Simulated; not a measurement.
Geometry relaxation of ZrN (part 1 of 2)

ZrN (slab, 4 atoms in the cell), computed with DFT PBE+D3(BJ), scalar-relativistic, plane waves, PAW, PAW set soft_1, spin-polarised.

The input holds or restrains some coordinates. Forces given for the steps count only the free coordinates. Figures and captions count atoms from 1; the log counts them from 0 in places.

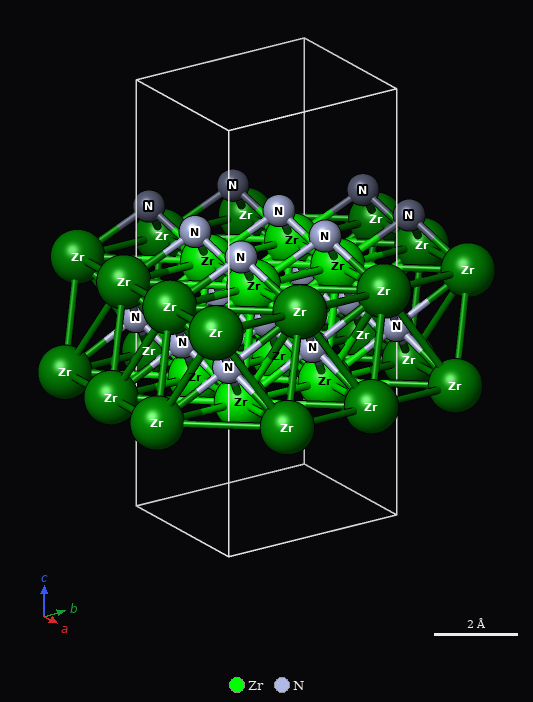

The structure as given in the input (ball-and-stick view of the 2 × 2 repeat of the cell, with the vacuum cut short, seen slightly off an axis; neighbours outside the cell are drawn fainter). An atom can appear more than once, as a periodic image.

**The input**
```yaml
crystal:
  lattice:
    - [3.2174032546, 0.0, 0.0]
    - [-1.6087016273, 2.7863529527, 0.0]
    - [0.0, 0.0, 17.9955028745]
  atoms:
    - { symbol: Zr, position: [0.3333333333, 0.6666666667, 0.360951451] }
    - { symbol: Zr, position: [0.6666666667, 0.3333333333, 0.2222777562] }
    - { symbol: "N", position: [0.0, 0.0, 0.2916146036] }
    - { symbol: "N", position: [0.6666666667, 1.3333333333, 0.4231892228], spin: 3.0 }
basis:
  ecutwfc: 420
kpoints:
  mp_grid: { grid: [9, 9, 1] }
hamiltonian:
  xc: pbe
  pseudopotentials: { kind: paw, paw: { folder: soft_1 } }
  dispersion: d3bj
scf:
  occupations: { method: gaussian, width: 0.1 }
output:
  forces: true
  eigenvalues: true
  populations: true
magnetization:
  spin_polarized: true
relax:
  adjacent_minimum: "off"
  f_tol: 0.025
  max_steps: 16
  constraints: [{ sites: [0, 1, 2] }, { sites: [3], fix: xy }]
efield:
  axis: 3
  dipole_correction: true
  ramp_width: 0.04
```

Run on 1 thread of Intel Xeon (Sapphire Rapids), 64 GiB of memory available, shared host.

Launch command:
```bash
dft run input.yaml --threads 1 --pin off --max-ram 3072MiB --backend cpu --events-out ev --progress --plain --runs-dir out
```

**The program's output**
```
Engine: dft, x86_64-unknown-linux-gnu
Pseudopotentials: kind: paw
Pseudopotential: Zr, paw, valence charge 12, recommended cutoff 420 eV (normal), [file]
Pseudopotential: N, paw, valence charge 5, recommended cutoff 420 eV (normal), [file]
Functional definition: PBE
  parameter kappa = 0.804
  parameter beta = 0.06672455060314922
  exchange = pbe_x(kappa = kappa, mu = beta*pi^2/3)
  correlation = pbe_c(beta = beta)
Crystal: 4 atoms, lattice volume = 161.326 Å³
Basis set: ecut = 420 eV, 3217 PW (Γ), exchange–correlation on 48×48×250 points (8 copies of the dense FFT grid, shifted against one another)
Bands: 23, of which v1, the nominal top of the filled ones, is band 17 counted from 1 (16 counted from 0)
Symmetry: 6 space group operations
k-points: 12 of 81 (time reversal used)
Non-local potential: Zr, projectors of the file, l = 0: 3, l = 1: 2, l = 2: 2, l = 3: 1
Non-local potential: N, projectors of the file, l = 0: 2, l = 1: 2, l = 2: 1
PAW form: soft (Blöchl's): semilocal exchange-correlation on the pseudo side does not see the compensation charge
PAW one-centre angular grid: Zr, 590 points (default); XC on 64 Gauss nodes
PAW one-centre angular grid: N, 110 points (default); XC on 64 Gauss nodes
Initial density: superposition of atomic densities (neutral atoms: chi_scale 0, normalization atom)
Starting moments: Σ|m| = 3 μB on 1 of 4 sites
Initial wavefunctions: pseudopotential atomic-orbital guess
Functional: x = pbe(κ = 0.804, μ = 0.2195149727645171), c = pbe(β = 0.06672455060314922)
SCF iter   1: F=—  HF=-9138.561702 eV  |F-HF|=—  |Δ(HF+E_count)|=         —  Δρ=5.95e-2 (↑4.03e-2 ↓5.95e-2)  dr2=2.48e1  dr2_m=1.77e0  M=0.788 μB ∫|m|=1.359 μB  β_m=0.41  ethr=3.10e-3  p=-0.000 e·Å  D=-2.91e-6 V/Å  ΔV_dip=0.00 eV  dr2_dipole=3.12e0  V_vac-E_F(+/−)=7.35/7.35 eV  ⟨swp⟩=8.0  Hψ=3092  notcnv=0
Mixer restart at iter 1: flushing history
efield: sawtooth ramp at fractional position 0.8027 (placed from the atoms, in the widest stretch of the axis that holds none; the zero of the levels goes with the place), width 0.0400; the density the first Hamiltonian is built on has a dipole p = -0.000 e·Å; the dipole correction subtracts the counter field D = -2.91e-6 V/Å, which shifts the + side's vacuum level by +0.00 eV against the − side's; the planar-averaged density in the ramp window peaks in size at 3.6e-6 e/Å³
preconditioner: auto → LDOS  [metal: Δε(μ)=0.042 eV  Ē_g=9.775 eV  σ=0.100 eV  W_gap=0.22  n_scr=12 (ndim 8)  ℏωp=12.4 eV  f_vac=0.576  D(μ)=3.74/eV (n_scr^D=10)]
spin=Collinear: LDOS preconditioning applied to the charge; magnetization (m = ρ↑ − ρ↓) channel mixes plain (no charge-response kernel on spin).
SCF iter   2: F=—  HF=-9138.875362 eV  |F-HF|=—  |Δ(HF+E_count)|=   3.14e-1  Δρ=4.00e-2 (↑3.03e-2 ↓4.00e-2)  dr2=1.47e1  dr2_m=9.05e-1  M=0.786 μB ∫|m|=1.286 μB  β_m=0.63  ethr=3.10e-3  p=-0.035 e·Å  D=-3.92e-2 V/Å  ΔV_dip=0.71 eV  dr2_dipole=2.49e0  V_vac-E_F(+/−)=7.07/6.36 eV  ⟨swp⟩=2.9  Hψ=1110  notcnv=0  defer=27
density mixer auto → msr1: a metal under ldos (density of states about μ 1.50 of a free-electron gas's, 12 screened modes)
SCF iter   3: F=—  HF=-9138.928344 eV  |F-HF|=—  |Δ(HF+E_count)|=   5.30e-2  Δρ=6.28e-3 (↑6.28e-3 ↓5.77e-3)  dr2=2.34e-1  dr2_m=1.48e-2  M=0.913 μB ∫|m|=1.092 μB  β_m=0.67  ethr=3.10e-3  p=-0.184 e·Å  D=-2.06e-1 V/Å  ΔV_dip=3.71 eV  dr2_dipole=3.20e-2  V_vac-E_F(+/−)=7.57/3.87 eV  ⟨swp⟩=4.8  Hψ=1558  notcnv=0  defer=28
SCF iter   4: F=—  HF=-9138.985194 eV  |F-HF|=—  |Δ(HF+E_count)|=         —  Δρ=3.76e-3 (↑2.23e-3 ↓3.76e-3)  dr2=3.72e-2  dr2_m=9.76e-3  M=1.025 μB ∫|m|=1.151 μB  β_m=0.67  ethr=6.89e-4  p=-0.156 e·Å  D=-1.75e-1 V/Å  ΔV_dip=3.15 eV  dr2_dipole=3.17e-3  V_vac-E_F(+/−)=7.49/4.34 eV  ⟨swp⟩=2.9  Hψ=998  notcnv=0  defer=30
SCF iter   5: F=—  HF=-9138.993381 eV  |F-HF|=—  |Δ(HF+E_count)|=   8.19e-3  Δρ=2.08e-3 (↑1.77e-3 ↓2.08e-3)  dr2=4.02e-3  dr2_m=4.92e-3  M=1.207 μB ∫|m|=1.295 μB  β_m=0.84  ethr=1.09e-4  p=-0.156 e·Å  D=-1.75e-1 V/Å  ΔV_dip=3.15 eV  dr2_dipole=2.48e-5  V_vac-E_F(+/−)=7.53/4.38 eV  ⟨swp⟩=2.0  Hψ=788  notcnv=0  defer=30
SCF iter   6: F=—  HF=-9139.032570 eV  |F-HF|=—  |Δ(HF+E_count)|=         —  Δρ=2.71e-3 (↑2.55e-3 ↓2.71e-3)  dr2=8.23e-3  dr2_m=9.85e-3  M=1.602 μB ∫|m|=1.666 μB  β_m=0.84  ethr=1.18e-5  p=-0.151 e·Å  D=-1.70e-1 V/Å  ΔV_dip=3.05 eV  dr2_dipole=3.20e-3  V_vac-E_F(+/−)=7.53/4.47 eV  ⟨swp⟩=2.8  Hψ=1033  notcnv=0  defer=30
SCF iter   7: F=—  HF=-9139.076178 eV  |F-HF|=—  |Δ(HF+E_count)|=   4.36e-2  Δρ=1.92e-3 (↑1.77e-3 ↓1.92e-3)  dr2=1.88e-2  dr2_m=4.67e-3  M=1.816 μB ∫|m|=1.877 μB  β_m=0.67  ethr=1.18e-5  p=-0.154 e·Å  D=-1.72e-1 V/Å  ΔV_dip=3.10 eV  dr2_dipole=9.27e-3  V_vac-E_F(+/−)=7.50/4.40 eV  ⟨swp⟩=2.8  Hψ=1049  notcnv=0  defer=30
SCF iter   8: F=—  HF=-9139.093931 eV  |F-HF|=—  |Δ(HF+E_count)|=   1.78e-2  Δρ=9.42e-4 (↑9.42e-4 ↓8.35e-4)  dr2=9.44e-3  dr2_m=6.90e-4  M=1.828 μB ∫|m|=1.901 μB  β_m=0.73  ethr=1.18e-5  p=-0.169 e·Å  D=-1.90e-1 V/Å  ΔV_dip=3.41 eV  dr2_dipole=2.62e-3  V_vac-E_F(+/−)=7.48/4.07 eV  ⟨swp⟩=3.0  Hψ=1213  notcnv=0  defer=30
SCF iter   9: F=—  HF=-9139.093116 eV  |F-HF|=—  |Δ(HF+E_count)|=   8.15e-4  Δρ=4.55e-4 (↑4.55e-4 ↓4.37e-4)  dr2=8.72e-4  dr2_m=2.61e-4  M=1.827 μB ∫|m|=1.894 μB  β_m=0.77  ethr=1.18e-5  p=-0.169 e·Å  D=-1.89e-1 V/Å  ΔV_dip=3.40 eV  dr2_dipole=3.88e-4  V_vac-E_F(+/−)=7.53/4.12 eV  ⟨swp⟩=2.4  Hψ=909  notcnv=0  defer=29
SCF iter  10: F=—  HF=-9139.093440 eV  |F-HF|=—  |Δ(HF+E_count)|=   3.24e-4  Δρ=3.43e-4 (↑2.92e-4 ↓3.43e-4)  dr2=1.22e-4  dr2_m=1.39e-4  M=1.827 μB ∫|m|=1.897 μB  β_m=0.79  ethr=2.57e-6  p=-0.172 e·Å  D=-1.93e-1 V/Å  ΔV_dip=3.48 eV  dr2_dipole=5.37e-6  V_vac-E_F(+/−)=7.55/4.07 eV  ⟨swp⟩=2.5  Hψ=771  notcnv=0  defer=29
SCF iter  11: F=—  HF=-9139.093839 eV  |F-HF|=—  |Δ(HF+E_count)|=   3.98e-4  Δρ=1.36e-4 (↑1.33e-4 ↓1.36e-4)  dr2=1.07e-4  dr2_m=1.51e-5  M=1.827 μB ∫|m|=1.900 μB  β_m=0.65  ethr=3.58e-7  p=-0.174 e·Å  D=-1.95e-1 V/Å  ΔV_dip=3.51 eV  dr2_dipole=2.10e-6  V_vac-E_F(+/−)=7.52/4.01 eV  ⟨swp⟩=3.2  Hψ=1110  notcnv=0  defer=29
SCF iter  12: F=—  HF=-9139.093847 eV  |F-HF|=—  |Δ(HF+E_count)|=   8.62e-6  Δρ=8.83e-5 (↑8.83e-5 ↓8.02e-5)  dr2=6.56e-6  dr2_m=9.71e-6  M=1.827 μB ∫|m|=1.900 μB  β_m=0.79  ethr=3.16e-7  p=-0.174 e·Å  D=-1.95e-1 V/Å  ΔV_dip=3.51 eV  dr2_dipole=4.02e-7  V_vac-E_F(+/−)=7.53/4.01 eV  ⟨swp⟩=2.2  Hψ=692  notcnv=0  defer=29
SCF iter  13: F=—  HF=-9139.093871 eV  |F-HF|=—  |Δ(HF+E_count)|=   2.32e-5  Δρ=1.31e-5 (↑1.31e-5 ↓1.11e-5)  dr2=5.00e-7  dr2_m=1.67e-7  M=1.827 μB ∫|m|=1.900 μB  β_m=0.89  ethr=1.93e-8  p=-0.174 e·Å  D=-1.95e-1 V/Å  ΔV_dip=3.51 eV  dr2_dipole=9.45e-8  V_vac-E_F(+/−)=7.53/4.02 eV  ⟨swp⟩=2.9  Hψ=997  notcnv=0  defer=29
SCF iter  14: F=-9139.093871 eV  HF=-9139.093871 eV  |F-HF|=1.04e-7  |Δ(HF+E_count)|=   3.36e-7  Δρ=6.04e-6 (↑3.97e-6 ↓6.04e-6)  dr2=1.70e-7  dr2_m=9.30e-9  M=1.827 μB ∫|m|=1.900 μB  ethr=1.47e-9  p=-0.174 e·Å  D=-1.95e-1 V/Å  ΔV_dip=3.51 eV  dr2_dipole=4.83e-9  V_vac-E_F(+/−)=7.53/4.02 eV  ⟨swp⟩=11.8  Hψ=3239  notcnv=0
SCF 1 converged in 14 iterations: F = -9139.093871 eV  dr2 = 1.70e-7
  greatest PAW one-centre occupation: 0.998 electrons in one spin orbital (limit 2), on the Zr atom at site 0 (counted from 0), in its partial waves of l = 0
relax step   1: F+E_penalty+E_count = -9139.09387076 eV  Δ(F+E_penalty+E_count) = +0.000e0 eV  max|allowed force component| = 2.424e0 eV/Å  Δτ_max = 0.0000 Å  (14 SCF iters, dr2 threshold 1.56e-5 eV, accepted)
Initial density: handed on by an earlier stage of this run
Starting moments: Σ|m| = 3 μB on 1 of 4 sites; this step starts from the density that it was given
Initial wavefunctions: those handed on with the density
iter 1 solved again at ethr=7.85e-4 eV; its pass at ethr=3.10e-3 eV (dr2=2.67e-1 eV) is discarded
SCF iter   1: F=—  HF=-9138.992763 eV  |F-HF|=—  |Δ(HF+E_count)|=         —  Δρ=2.00e-2 (↑1.10e-2 ↓2.00e-2)  dr2=2.75e-1  dr2_m=3.28e-1  M=1.743 μB ∫|m|=1.793 μB  β_m=1.00  ethr=7.85e-4  p=-0.174 e·Å  D=-1.95e-1 V/Å  ΔV_dip=3.51 eV  dr2_dipole=1.55e-2  V_vac-E_F(+/−)=7.48/3.98 eV  ⟨swp⟩=1.6  Hψ=2481  notcnv=0  defer=29
efield: sawtooth ramp at fractional position 0.8027 (handed on by an earlier solve), width 0.0400; the density the first Hamiltonian is built on has a dipole p = -0.174 e·Å; the dipole correction subtracts the counter field D = -1.95e-1 V/Å, which shifts the + side's vacuum level by +3.51 eV against the − side's; the planar-averaged density in the ramp window peaks in size at 3.6e-6 e/Å³
preconditioner: auto → none  [insulator: Δε(μ)=0.127 eV  Ē_g=8.197 eV  σ=0.100 eV  W_gap=0.52  n_scr=12 (ndim 8)  ℏωp=12.4 eV  f_vac=0.601  D(μ)=1.60/eV (n_scr^D=6)  ε∞_Penn≈3.3]
SCF iter   2: F=—  HF=-9139.274247 eV  |F-HF|=—  |Δ(HF+E_count)|=   2.81e-1  Δρ=6.59e-3 (↑3.02e-3 ↓6.59e-3)  dr2=1.95e-1  dr2_m=1.43e-2  M=1.822 μB ∫|m|=1.851 μB  β_m=0.34  ethr=7.85e-4  p=-0.124 e·Å  D=-1.39e-1 V/Å  ΔV_dip=2.50 eV  dr2_dipole=3.50e-2  V_vac-E_F(+/−)=6.63/4.13 eV  ⟨swp⟩=2.7  Hψ=928  notcnv=0  defer=29
preconditioner: auto → LDOS  [metal: Δε(μ)=0.065 eV  Ē_g=8.233 eV  σ=0.100 eV  W_gap=0.36  n_scr=12 (ndim 8)  ℏωp=12.4 eV  f_vac=0.602  D(μ)=0.96/eV (n_scr^D=4)]
spin=Collinear: LDOS preconditioning applied to the charge; magnetization (m = ρ↑ − ρ↓) channel mixes plain (no charge-response kernel on spin).
density mixer auto → msr1: a metal under ldos (density of states about μ 1.31 of a free-electron gas's, 12 screened modes)
SCF iter   3: F=—  HF=-9139.336063 eV  |F-HF|=—  |Δ(HF+E_count)|=   6.18e-2  Δρ=3.83e-3 (↑2.39e-3 ↓3.83e-3)  dr2=3.18e-2  dr2_m=9.32e-3  M=1.822 μB ∫|m|=1.852 μB  β_m=0.45  ethr=5.73e-4  p=-0.133 e·Å  D=-1.49e-1 V/Å  ΔV_dip=2.69 eV  dr2_dipole=7.74e-3  V_vac-E_F(+/−)=6.80/4.11 eV  ⟨swp⟩=2.0  Hψ=895  notcnv=0  defer=29
SCF iter   4: F=—  HF=-9139.360030 eV  |F-HF|=—  |Δ(HF+E_count)|=   2.40e-2  Δρ=1.22e-3 (↑1.12e-3 ↓1.22e-3)  dr2=2.07e-3  dr2_m=1.21e-3  M=1.822 μB ∫|m|=1.851 μB  β_m=0.57  ethr=9.35e-5  p=-0.143 e·Å  D=-1.61e-1 V/Å  ΔV_dip=2.89 eV  dr2_dipole=6.19e-5  V_vac-E_F(+/−)=6.97/4.08 eV  ⟨swp⟩=2.1  Hψ=817  notcnv=0  defer=29
SCF iter   5: F=—  HF=-9139.362761 eV  |F-HF|=—  |Δ(HF+E_count)|=   2.73e-3  Δρ=4.89e-4 (↑4.33e-4 ↓4.89e-4)  dr2=9.97e-4  dr2_m=1.84e-4  M=1.824 μB ∫|m|=1.854 μB  β_m=0.59  ethr=6.10e-6  p=-0.147 e·Å  D=-1.65e-1 V/Å  ΔV_dip=2.97 eV  dr2_dipole=2.94e-4  V_vac-E_F(+/−)=7.03/4.06 eV  ⟨swp⟩=3.3  Hψ=1102  notcnv=0  defer=29
SCF iter   6: F=—  HF=-9139.362897 eV  |F-HF|=—  |Δ(HF+E_count)|=   1.37e-4  Δρ=1.99e-4 (↑1.79e-4 ↓1.99e-4)  dr2=3.75e-5  dr2_m=4.79e-5  M=1.824 μB ∫|m|=1.855 μB  β_m=0.70  ethr=2.93e-6  p=-0.150 e·Å  D=-1.68e-1 V/Å  ΔV_dip=3.02 eV  dr2_dipole=3.52e-6  V_vac-E_F(+/−)=7.06/4.04 eV  ⟨swp⟩=2.0  Hψ=750  notcnv=0  defer=29
iter 7 did not close the SCF: its close was put off for a magnetic moment that had not settled (scf_convergence_deferred on its scf_iter line)
SCF iter   7: F=-9139.362922 eV  HF=-9139.362929 eV  |F-HF|=7.73e-6  |Δ(HF+E_count)|=   3.20e-5  Δρ=6.28e-5 (↑4.47e-5 ↓6.28e-5)  dr2=1.46e-5  dr2_m=3.62e-6  M=1.824 μB ∫|m|=1.856 μB  β_m=0.83  ethr=1.10e-7  p=-0.151 e·Å  D=-1.69e-1 V/Å  ΔV_dip=3.05 eV  dr2_dipole=1.72e-6  V_vac-E_F(+/−)=7.07/4.03 eV  ⟨swp⟩=11.8  Hψ=3380  notcnv=0
SCF iter   8: F=-9139.362934 eV  HF=-9139.362935 eV  |F-HF|=1.22e-6  |Δ(HF+E_count)|=   5.75e-6  Δρ=1.34e-5 (↑1.34e-5 ↓1.24e-5)  dr2=1.75e-6  dr2_m=4.59e-8  M=1.825 μB ∫|m|=1.856 μB  ethr=4.30e-8  p=-0.151 e·Å  D=-1.69e-1 V/Å  ΔV_dip=3.04 eV  dr2_dipole=2.18e-7  V_vac-E_F(+/−)=7.06/4.02 eV  ⟨swp⟩=5.1  Hψ=2283  notcnv=0
SCF 2 converged in 8 iterations: F = -9139.362934 eV  dr2 = 1.75e-6
relax step   2: F+E_penalty+E_count = -9139.36293391 eV  Δ(F+E_penalty+E_count) = -2.691e-1 eV  max|allowed force component| = 2.700e-1 eV/Å  Δτ_max = 0.1950 Å  (8 SCF iters, dr2 threshold 1.00e-4 eV, accepted)
```

Cost: the PBE+D3(BJ) relaxation behind this (4 atoms in its input) took 30 s of wall time on one thread of Intel Xeon Platinum 8488C (Sapphire Rapids). The machine was shared, and the program was a development build.
